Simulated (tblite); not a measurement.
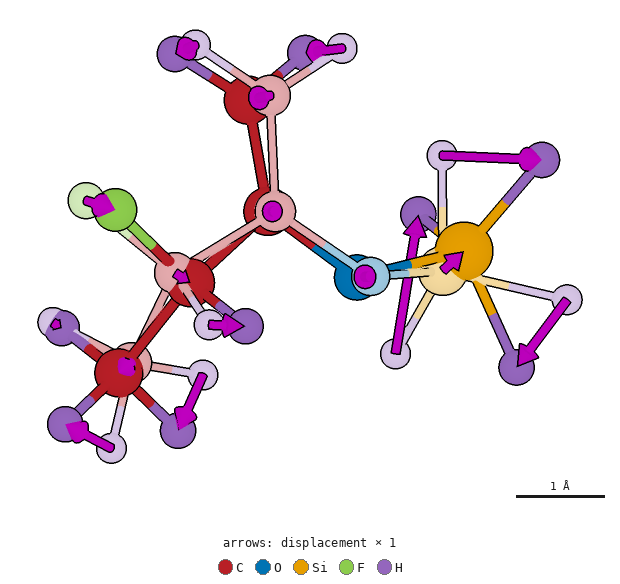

A relaxation of C$_{4}$H$_{9}$FOSi. The starting structure is drawn faded, the final one solid; purple arrows show the displacements, at their true length. The two geometries are superimposed by the best rigid fit.

A ball-and-stick model, seen at a tilt.

The calculation used GFN2-xTB geometry optimisation, gas phase (tblite). 

**Atoms of which element are displaced furthest, and by how much?**

Hydrogen: up to 1.66 Å, against 0.51 Å for carbon.

**What happened in the run?**

After 143 geometry steps the energy has fallen by 0.555 eV. The largest move after the best rigid fit is that of an H atom, 1.66 Å. Largest moves by element: H 1.66 Å, C 0.51 Å, F 0.46 Å, O 0.42 Å, Si 0.34 Å. Among the contacts that change: O–Si 1.712 → 1.629 Å, C–H 1.127 → 1.088 Å, C–F 1.351 → 1.379 Å, H–Si 1.482 → 1.454 Å. Bond angles that change, for instance: O–C–C 118.6° → 110.7°, O–Si–H 106.2° → 98.4°, H–Si–H 106.8° → 113.6°. Among other motions, groups turn about C–O by about 45°, C–C by about 35°, O–Si by about 30°. The run took 2.6 s on 1 thread of Intel(R) Xeon(R) Processor @ 2.50GHz (shared host).
